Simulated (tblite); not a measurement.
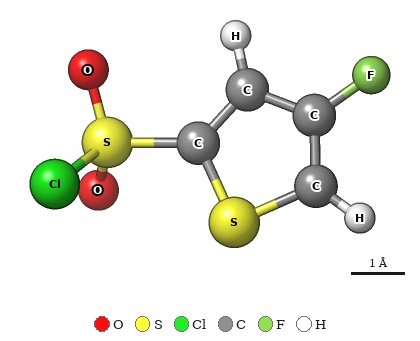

*The starting structure (ball-and-stick view, seen at a tilt).*

**Geometry relaxation, with input and output: C4H2ClFO2S2**

The run: geometry relaxation of C4H2ClFO2S2, SMILES O=S(=O)(Cl)c1cc(F)cs1. Method and program: GFN2-xTB geometry optimisation, gas phase (tblite 0.8.0).

Input file
```
{"job": {"kind": "relax", "xc": "GFN2-xTB", "basis": "xTB"}, "charge": 0, "multiplicity": 1}
O     -2.479700    -0.700100     1.481900
S     -2.176500    -0.126200     0.179800
O     -2.577000    -0.740300    -1.055300
Cl    -2.933300     1.771800     0.163700
C     -0.404900    -0.035100     0.105800
C      0.504200    -0.581000    -0.787200
C      1.832600    -0.217300    -0.450400
F      2.906600    -0.617400    -1.142800
C      1.926500     0.574500     0.664700
S      0.365500     0.898500     1.317300
H      0.227300    -1.206800    -1.626100
H      2.809900     0.978700     1.122700
```

The first line tells a small driver script what to run in tblite; the rest is the geometry in Å.

Launched with:
```bash
OMP_NUM_THREADS=1 python <driver script> task.json out
```

The program's output
```
step      E/eV     max force
  0    -910.42453    1.688
  1    -910.48236    1.088
  2    -910.50767    0.595
  3    -910.53269    0.541
  4    -910.54056    0.366
  5    -910.55379    0.361
  6    -910.56072    0.292
  7    -910.56741    0.242
  8    -910.57229    0.151
  9    -910.57486    0.142
 10    -910.57637    0.117
 11    -910.57767    0.104
 12    -910.57892    0.096
 13    -910.57980    0.073
 14    -910.58027    0.066
 15    -910.58060    0.065
 16    -910.58092    0.057
 17    -910.58123    0.053
 18    -910.58149    0.039
 19    -910.58173    0.046
 20    -910.58205    0.051
 21    -910.58256    0.081
 22    -910.58338    0.097
 23    -910.58438    0.088
 24    -910.58525    0.086
 25    -910.58597    0.078
 26    -910.58678    0.092
 27    -910.58781    0.094
 28    -910.58899    0.107
 29    -910.59012    0.097
 30    -910.59107    0.074
 31    -910.59191    0.081
 32    -910.59270    0.072
 33    -910.59337    0.062
 34    -910.59398    0.066
 35    -910.59470    0.078
 36    -910.59550    0.086
 37    -910.59616    0.086
 38    -910.59660    0.071
 39    -910.59715    0.079
 40    -910.59785    0.077
 41    -910.59839    0.061
 42    -910.59892    0.061
 43    -910.59935    0.066
 44    -910.59999    0.093
 45    -910.60111    0.102
 46    -910.60271    0.102
 47    -910.60417    0.097
 48    -910.60528    0.140
 49    -910.60622    0.201
 50    -910.60734    0.129
 51    -910.60867    0.080
 52    -910.60988    0.052
 53    -910.61104    0.098
 54    -910.61166    0.076
 55    -910.61204    0.039
 56    -910.61220    0.033
 57    -910.61235    0.035
 58    -910.61248    0.025
 59    -910.61257    0.019
 60    -910.61261    0.020
 61    -910.61266    0.023
 62    -910.61272    0.021
 63    -910.61279    0.019
 64    -910.61285    0.023
 65    -910.61290    0.022
 66    -910.61295    0.024
 67    -910.61301    0.023
 68    -910.61309    0.022
 69    -910.61317    0.021
 70    -910.61325    0.023
 71    -910.61331    0.021
 72    -910.61341    0.020
 73    -910.61354    0.020
 74    -910.61363    0.023
 75    -910.61367    0.018
 76    -910.61369    0.011
 77    -910.61370    0.005
```

Trajectory as extended XYZ (Å, eV, eV/Å), 18 of the 78 frames kept, from step=0 to step=77
```
12
Properties=species:S:1:pos:R:3:forces:R:3 step=0 energy=-910.42453
O    -2.4797   -0.7001    1.4819   -0.0240   0.6080  -1.5750
S    -2.1765   -0.1262    0.1798    0.2470  -1.1580   0.5530
O    -2.5770   -0.7403   -1.0553   -0.2090   0.1410   0.8090
Cl   -2.9333    1.7718    0.1637    0.3170  -0.1950   0.0310
C    -0.4049   -0.0351    0.1058    0.9190   0.2050  -0.5580
C     0.5042   -0.5810   -0.7872   -0.6730   0.2560   0.3160
C     1.8326   -0.2173   -0.4504   -0.2220   0.0310   0.2500
F     2.9066   -0.6174   -1.1428   -0.2880   0.0340   0.0760
C     1.9265    0.5745    0.6647   -0.2990  -0.0660  -0.1010
S     0.3655    0.8985    1.3173    0.2260   0.0100   0.0480
H     0.2273   -1.2068   -1.6261    0.0700   0.1970   0.2280
H     2.8099    0.9787    1.1227   -0.0660  -0.0620  -0.0780
12
Properties=species:S:1:pos:R:3:forces:R:3 step=5 energy=-910.55379
O    -2.4984   -0.6953    1.4331    0.0750  -0.0440   0.0140
S    -2.1396   -0.1535    0.1651    0.0250  -0.0830   0.2780
O    -2.6097   -0.7669   -1.0238   -0.0350  -0.2030  -0.2960
Cl   -2.8680    1.7376    0.1661    0.2140   0.1040  -0.0500
C    -0.3797    0.0149    0.0933   -0.1930  -0.0210  -0.0830
C     0.4916   -0.5633   -0.7828   -0.1790   0.0590   0.0070
C     1.8155   -0.2189   -0.4370   -0.0620   0.0470   0.0200
F     2.8729   -0.6192   -1.1383    0.0840  -0.0720  -0.0650
C     1.9134    0.5748    0.6670    0.0890   0.0480   0.1030
S     0.3753    0.9126    1.3357   -0.0280   0.0550  -0.0230
H     0.2230   -1.1922   -1.6148   -0.0450   0.1230   0.0900
H     2.8048    0.9687    1.1104    0.0540  -0.0140   0.0050
12
Properties=species:S:1:pos:R:3:forces:R:3 step=9 energy=-910.57486
O    -2.4943   -0.7118    1.4336   -0.0150  -0.0720   0.0100
S    -2.1454   -0.1801    0.1602    0.0140   0.0110  -0.0430
O    -2.6140   -0.8017   -1.0330    0.0800   0.0260   0.1140
Cl   -2.7971    1.7394    0.1567    0.0250   0.0440  -0.0640
C    -0.3981    0.0377    0.0892    0.0910  -0.0830   0.0600
C     0.4758   -0.5417   -0.7780    0.0470   0.0120   0.0020
C     1.8061   -0.2114   -0.4321   -0.0090   0.0070  -0.0500
F     2.8596   -0.6293   -1.1401   -0.0850   0.0160   0.0620
C     1.9146    0.5764    0.6762   -0.0170   0.0210  -0.0160
S     0.3707    0.9286    1.3372   -0.0080   0.0070  -0.0580
H     0.2067   -1.1701   -1.6050   -0.0720   0.0370  -0.0390
H     2.8166    0.9635    1.1092   -0.0500  -0.0260   0.0210
12
Properties=species:S:1:pos:R:3:forces:R:3 step=14 energy=-910.58027
O    -2.4959   -0.7259    1.4338   -0.0290   0.0520   0.0290
S    -2.1394   -0.1832    0.1668    0.0210  -0.0390   0.0100
O    -2.6001   -0.8094   -1.0247    0.0170   0.0070  -0.0280
Cl   -2.7727    1.7466    0.1396    0.0070  -0.0270  -0.0130
C    -0.3936    0.0256    0.1012   -0.0210   0.0110   0.0140
C     0.4736   -0.5387   -0.7809   -0.0260  -0.0070   0.0100
C     1.8012   -0.2048   -0.4360   -0.0040  -0.0160  -0.0110
F     2.8521   -0.6325   -1.1359    0.0350   0.0070  -0.0140
C     1.9099    0.5819    0.6734    0.0020   0.0020  -0.0290
S     0.3685    0.9372    1.3332    0.0030  -0.0240   0.0250
H     0.1871   -1.1553   -1.6119   -0.0060   0.0240  -0.0040
H     2.8106    0.9578    1.1154   -0.0010   0.0090   0.0110
12
Properties=species:S:1:pos:R:3:forces:R:3 step=18 energy=-910.58149
O    -2.5034   -0.7187    1.4390   -0.0190   0.0110  -0.0100
S    -2.1367   -0.1881    0.1697   -0.0220   0.0260  -0.0080
O    -2.5917   -0.8110   -1.0259    0.0100  -0.0340   0.0170
Cl   -2.7649    1.7413    0.1316   -0.0050   0.0080  -0.0140
C    -0.3935    0.0231    0.1075    0.0120  -0.0230  -0.0020
C     0.4703   -0.5391   -0.7797    0.0240   0.0130  -0.0010
C     1.8002   -0.2058   -0.4394    0.0040   0.0180   0.0100
F     2.8548   -0.6310   -1.1374   -0.0310   0.0150  -0.0070
C     1.9090    0.5841    0.6683    0.0080  -0.0180   0.0240
S     0.3704    0.9337    1.3381    0.0150  -0.0310   0.0030
H     0.1795   -1.1469   -1.6157   -0.0060   0.0080   0.0100
H     2.8071    0.9577    1.1179    0.0090   0.0050  -0.0220
12
Properties=species:S:1:pos:R:3:forces:R:3 step=23 energy=-910.58438
O    -2.5396   -0.6874    1.4451    0.0190  -0.0160  -0.0070
S    -2.1368   -0.1909    0.1731    0.0370  -0.0530   0.0120
O    -2.5637   -0.8427   -1.0177   -0.0360   0.0110   0.0120
Cl   -2.7476    1.7384    0.0947   -0.0210   0.0550  -0.0650
C    -0.3903    0.0038    0.1289   -0.0140   0.0320   0.0510
C     0.4692   -0.5315   -0.7781   -0.0690  -0.0050   0.0070
C     1.7992   -0.1976   -0.4441   -0.0160  -0.0190  -0.0170
F     2.8465   -0.6153   -1.1541    0.0370   0.0230  -0.0480
C     1.9141    0.5763    0.6736   -0.0010  -0.0040  -0.0010
S     0.3806    0.9016    1.3630   -0.0240   0.0220   0.0720
H     0.1574   -1.1185   -1.6201    0.0500  -0.0330  -0.0300
H     2.8121    0.9630    1.1100    0.0380  -0.0130   0.0140
12
Properties=species:S:1:pos:R:3:forces:R:3 step=27 energy=-910.58781
O    -2.5702   -0.6616    1.4504    0.0290  -0.0110   0.0330
S    -2.1348   -0.1977    0.1776   -0.0590   0.0610   0.0060
O    -2.5461   -0.8731   -1.0056   -0.0080   0.0300   0.0070
Cl   -2.7351    1.7444    0.0408    0.0230  -0.0720  -0.0550
C    -0.3884   -0.0093    0.1584    0.0020  -0.0180  -0.0350
C     0.4591   -0.5236   -0.7733    0.0550   0.0000   0.0250
C     1.7942   -0.1913   -0.4498   -0.0060   0.0250   0.0190
F     2.8385   -0.5899   -1.1803   -0.0730   0.0570   0.0130
C     1.9195    0.5662    0.6800   -0.0020   0.0070  -0.0110
S     0.3918    0.8712    1.4010    0.0590  -0.0310  -0.0570
H     0.1493   -1.0979   -1.6274    0.0170   0.0180   0.0510
H     2.8233    0.9619    1.1022   -0.0360  -0.0650   0.0030
12
Properties=species:S:1:pos:R:3:forces:R:3 step=32 energy=-910.59270
O    -2.6148   -0.6135    1.4660    0.0240   0.0530   0.0010
S    -2.1373   -0.2021    0.1898    0.0440  -0.0520  -0.0040
O    -2.5187   -0.9172   -0.9799   -0.0290  -0.0160   0.0080
Cl   -2.7000    1.7308   -0.0706   -0.0110   0.0140   0.0040
C    -0.3874   -0.0356    0.2014    0.0090   0.0020   0.0040
C     0.4494   -0.5097   -0.7597   -0.0210   0.0070  -0.0270
C     1.7844   -0.1722   -0.4571    0.0070   0.0080  -0.0220
F     2.8102   -0.5312   -1.2284    0.0330   0.0200  -0.0300
C     1.9278    0.5525    0.6892    0.0020  -0.0110   0.0140
S     0.4161    0.8133    1.4528   -0.0570   0.0250   0.0050
H     0.1331   -1.0560   -1.6267   -0.0300  -0.0360  -0.0150
H     2.8383    0.9402    1.0974    0.0290  -0.0150   0.0640
12
Properties=species:S:1:pos:R:3:forces:R:3 step=36 energy=-910.59550
O    -2.6240   -0.5761    1.4764    0.0090   0.0000   0.0450
S    -2.1319   -0.2087    0.1935   -0.0400   0.0460  -0.0310
O    -2.5173   -0.9429   -0.9625    0.0050  -0.0710   0.0180
Cl   -2.6827    1.7191   -0.1261    0.0030   0.0350   0.0130
C    -0.3845   -0.0487    0.2159   -0.0010   0.0110  -0.0250
C     0.4455   -0.5009   -0.7607    0.0280   0.0040  -0.0190
C     1.7818   -0.1569   -0.4642   -0.0050  -0.0080  -0.0020
F     2.7995   -0.4913   -1.2592    0.0080   0.0290   0.0410
C     1.9315    0.5439    0.6984   -0.0100  -0.0140  -0.0200
S     0.4175    0.7921    1.4719    0.0680  -0.0130  -0.0140
H     0.1178   -1.0464   -1.6251    0.0140   0.0070  -0.0100
H     2.8481    0.9162    1.1156   -0.0810  -0.0270   0.0050
12
Properties=species:S:1:pos:R:3:forces:R:3 step=41 energy=-910.59839
O    -2.6331   -0.5359    1.4889    0.0300   0.0280  -0.0300
S    -2.1334   -0.2083    0.1966    0.0030  -0.0420   0.0440
O    -2.5109   -0.9837   -0.9362   -0.0110   0.0250   0.0470
Cl   -2.6681    1.7178   -0.1739    0.0000  -0.0160  -0.0140
C    -0.3834   -0.0571    0.2230    0.0050   0.0120  -0.0230
C     0.4437   -0.4918   -0.7652   -0.0230   0.0100  -0.0080
C     1.7798   -0.1468   -0.4731    0.0010  -0.0050   0.0020
F     2.7976   -0.4505   -1.2792    0.0050  -0.0120   0.0170
C     1.9314    0.5311    0.7018   -0.0100  -0.0100   0.0070
S     0.4265    0.7633    1.4888   -0.0570  -0.0160  -0.0050
H     0.1084   -1.0320   -1.6296    0.0230   0.0170  -0.0410
H     2.8426    0.8932    1.1320    0.0330   0.0100   0.0040
12
Properties=species:S:1:pos:R:3:forces:R:3 step=45 energy=-910.60111
O    -2.6299   -0.4718    1.5133    0.0130  -0.0040   0.1010
S    -2.1303   -0.2104    0.2086   -0.0120   0.0370  -0.0350
O    -2.5169   -1.0337   -0.8844   -0.0560  -0.0250  -0.0510
Cl   -2.6481    1.7030   -0.2465   -0.0130  -0.0200  -0.0220
C    -0.3843   -0.0626    0.2177    0.0030  -0.0520   0.0130
C     0.4412   -0.4766   -0.7798    0.0450   0.0120  -0.0390
C     1.7773   -0.1318   -0.4819   -0.0120   0.0200   0.0370
F     2.7964   -0.3956   -1.3012   -0.0260  -0.0440   0.0380
C     1.9275    0.5116    0.7134    0.0050   0.0020   0.0360
S     0.4193    0.7206    1.5060    0.0660   0.0180   0.0090
H     0.1080   -1.0084   -1.6505    0.0210   0.0490  -0.0460
H     2.8409    0.8550    1.1593   -0.0350   0.0070  -0.0400
12
Properties=species:S:1:pos:R:3:forces:R:3 step=50 energy=-910.60734
O    -2.5950   -0.4156    1.5564    0.0490   0.0200  -0.1180
S    -2.1344   -0.2092    0.2239   -0.0230  -0.0510   0.0020
O    -2.5526   -1.0698   -0.8302   -0.0580   0.0130   0.0590
Cl   -2.6520    1.6859   -0.2998   -0.0200  -0.0120  -0.0010
C    -0.3871   -0.0731    0.1939    0.0110  -0.0040   0.0240
C     0.4471   -0.4591   -0.8100   -0.0220   0.0090   0.0590
C     1.7763   -0.1240   -0.4792    0.0500  -0.0100  -0.0330
F     2.8067   -0.3824   -1.2847    0.0300  -0.0300  -0.0210
C     1.9169    0.4921    0.7305    0.0170   0.0070  -0.0510
S     0.4041    0.6852    1.5088   -0.0280  -0.0170  -0.0030
H     0.1405   -0.9643   -1.7075   -0.0180   0.0580   0.0330
H     2.8307    0.8336    1.1719    0.0120   0.0170   0.0490
12
Properties=species:S:1:pos:R:3:forces:R:3 step=54 energy=-910.61166
O    -2.5668   -0.3329    1.5850    0.0110  -0.0050  -0.0550
S    -2.1356   -0.2144    0.2330   -0.0510  -0.0200   0.0040
O    -2.5972   -1.1287   -0.7561    0.0250   0.0460   0.0550
Cl   -2.6431    1.6557   -0.3883   -0.0060  -0.0280  -0.0070
C    -0.3871   -0.0926    0.1867    0.0170   0.0120  -0.0310
C     0.4526   -0.4354   -0.8273    0.0040   0.0080  -0.0110
C     1.7825   -0.1080   -0.4881    0.0040  -0.0020   0.0380
F     2.8160   -0.3480   -1.2975   -0.0400   0.0100   0.0280
C     1.9135    0.4722    0.7413    0.0090  -0.0070   0.0020
S     0.3956    0.6309    1.5245    0.0550  -0.0190  -0.0250
H     0.1494   -0.8979   -1.7469   -0.0290  -0.0050  -0.0070
H     2.8214    0.7985    1.2077    0.0000   0.0110   0.0090
12
Properties=species:S:1:pos:R:3:forces:R:3 step=59 energy=-910.61257
O    -2.5716   -0.2924    1.5917    0.0090   0.0050   0.0010
S    -2.1362   -0.2151    0.2390    0.0150   0.0000   0.0030
O    -2.6001   -1.1561   -0.7216    0.0060  -0.0070  -0.0110
Cl   -2.6325    1.6344   -0.4442   -0.0120  -0.0050  -0.0020
C    -0.3857   -0.1006    0.1916   -0.0020   0.0090   0.0020
C     0.4505   -0.4227   -0.8319   -0.0100   0.0060   0.0040
C     1.7809   -0.0998   -0.4895   -0.0030   0.0030  -0.0070
F     2.8081   -0.3200   -1.3107    0.0110   0.0000   0.0040
C     1.9182    0.4592    0.7486   -0.0060  -0.0180   0.0030
S     0.4039    0.5952    1.5404   -0.0080   0.0110   0.0050
H     0.1416   -0.8677   -1.7588   -0.0030   0.0040   0.0060
H     2.8242    0.7848    1.2193    0.0030  -0.0090  -0.0100
12
Properties=species:S:1:pos:R:3:forces:R:3 step=63 energy=-910.61279
O    -2.5660   -0.2783    1.5955   -0.0020  -0.0060   0.0040
S    -2.1348   -0.2150    0.2408   -0.0100   0.0040  -0.0160
O    -2.6007   -1.1647   -0.7107    0.0100  -0.0020   0.0100
Cl   -2.6352    1.6267   -0.4597   -0.0110  -0.0020  -0.0020
C    -0.3860   -0.0994    0.1907    0.0090   0.0050  -0.0090
C     0.4492   -0.4171   -0.8351    0.0110   0.0010   0.0030
C     1.7800   -0.0973   -0.4910    0.0070  -0.0030   0.0120
F     2.8100   -0.3117   -1.3109   -0.0110  -0.0060   0.0010
C     1.9174    0.4506    0.7521   -0.0030   0.0170  -0.0020
S     0.4031    0.5882    1.5437    0.0060  -0.0010  -0.0020
H     0.1402   -0.8590   -1.7634   -0.0070   0.0100   0.0050
H     2.8239    0.7763    1.2221    0.0020  -0.0170  -0.0040
12
Properties=species:S:1:pos:R:3:forces:R:3 step=68 energy=-910.61309
O    -2.5624   -0.2583    1.5978   -0.0160   0.0020   0.0120
S    -2.1339   -0.2142    0.2416    0.0160  -0.0040   0.0140
O    -2.5957   -1.1820   -0.6929   -0.0020  -0.0140  -0.0140
Cl   -2.6419    1.6120   -0.4897   -0.0110   0.0070  -0.0020
C    -0.3851   -0.0962    0.1924   -0.0140   0.0110   0.0050
C     0.4480   -0.4072   -0.8364   -0.0060   0.0020  -0.0060
C     1.7796   -0.0947   -0.4905   -0.0060   0.0080  -0.0130
F     2.8076   -0.3024   -1.3137    0.0080  -0.0110  -0.0080
C     1.9186    0.4443    0.7559    0.0110  -0.0070   0.0050
S     0.4062    0.5756    1.5516    0.0020   0.0110   0.0020
H     0.1317   -0.8365   -1.7676    0.0090  -0.0040  -0.0130
H     2.8287    0.7589    1.2254    0.0080   0.0000   0.0160
12
Properties=species:S:1:pos:R:3:forces:R:3 step=72 energy=-910.61341
O    -2.5619   -0.2684    1.5960   -0.0110  -0.0130   0.0030
S    -2.1335   -0.2136    0.2400   -0.0170   0.0070  -0.0050
O    -2.5865   -1.1795   -0.7017    0.0050   0.0110   0.0160
Cl   -2.6613    1.6147   -0.4763    0.0020  -0.0110  -0.0040
C    -0.3861   -0.0840    0.1898    0.0130   0.0040  -0.0080
C     0.4468   -0.4060   -0.8365    0.0120   0.0100   0.0010
C     1.7795   -0.0977   -0.4897    0.0120   0.0030   0.0000
F     2.8100   -0.3161   -1.3076   -0.0090  -0.0110  -0.0130
C     1.9209    0.4459    0.7548   -0.0010  -0.0100  -0.0010
S     0.4075    0.5902    1.5472    0.0040   0.0020  -0.0090
H     0.1320   -0.8405   -1.7666    0.0060   0.0080   0.0130
H     2.8337    0.7543    1.2246   -0.0160   0.0010   0.0050
12
Properties=species:S:1:pos:R:3:forces:R:3 step=77 energy=-910.61370
O    -2.5626   -0.2578    1.5987    0.0030   0.0030   0.0000
S    -2.1338   -0.2127    0.2423    0.0040  -0.0030   0.0000
O    -2.5800   -1.1926   -0.6877    0.0030  -0.0010  -0.0020
Cl   -2.6743    1.6011   -0.4973   -0.0010   0.0030   0.0010
C    -0.3859   -0.0739    0.1891   -0.0020  -0.0010   0.0010
C     0.4462   -0.3939   -0.8384   -0.0010   0.0030   0.0000
C     1.7807   -0.0957   -0.4907   -0.0010  -0.0040   0.0010
F     2.8081   -0.3188   -1.3112   -0.0030   0.0000  -0.0040
C     1.9246    0.4385    0.7575   -0.0010  -0.0020   0.0010
S     0.4117    0.5874    1.5501   -0.0010   0.0020   0.0010
H     0.1293   -0.8212   -1.7706    0.0020  -0.0010  -0.0030
H     2.8372    0.7390    1.2320   -0.0010   0.0020   0.0020
```

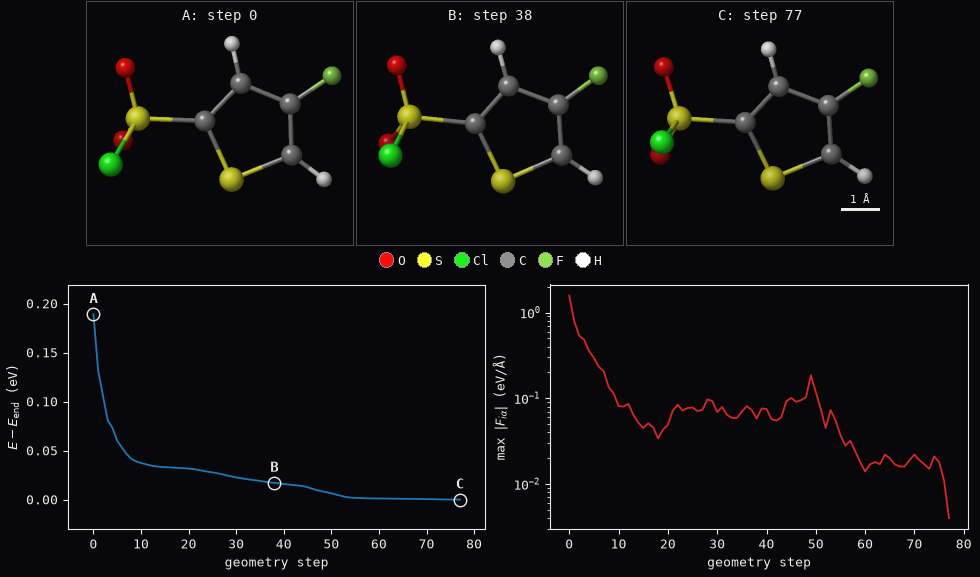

*Frames of the relaxation (ball-and-stick view, seen at a tilt) above the curves, on which the letters mark them (steps are counted from 0).*

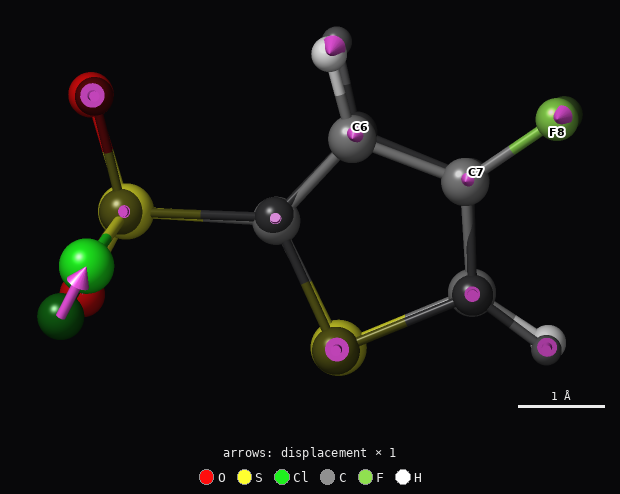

*Start (faint) and end (solid) with the displacements as pink arrows, at true length (ball-and-stick view, seen at a tilt). The two geometries are laid on each other by the best rigid fit.*

The energy falls by 0.189 eV in 77 geometry steps. Largest force component: 1.6 eV/Å at the start, 0.004 eV/Å at the end. The atom that moves furthest after the best rigid fit is Cl4 (0.73 Å). By element the largest moves are Cl 0.73 Å, O 0.58 Å, H 0.42 Å, S 0.39 Å, F 0.35 Å, C 0.20 Å. Among the contacts that change: O1–S2 1.455 → 1.423 Å, C5–C6 1.386 → 1.360 Å, S2–C5 1.775 → 1.754 Å, S2–O3 1.436 → 1.423 Å. Among the angles that change: Cl4–S2–C5 108.8° → 100.6°, O3–S2–C5 105.3° → 110.3°, O1–S2–C5 105.4° → 109.4°. (Atoms are counted from 1 in the order of the input.)

Key numbers

- outcome: converged
- total energy: −910.6137 eV
- hardware: 1 CPU thread, shared host
- peak memory: 0.18 GiB
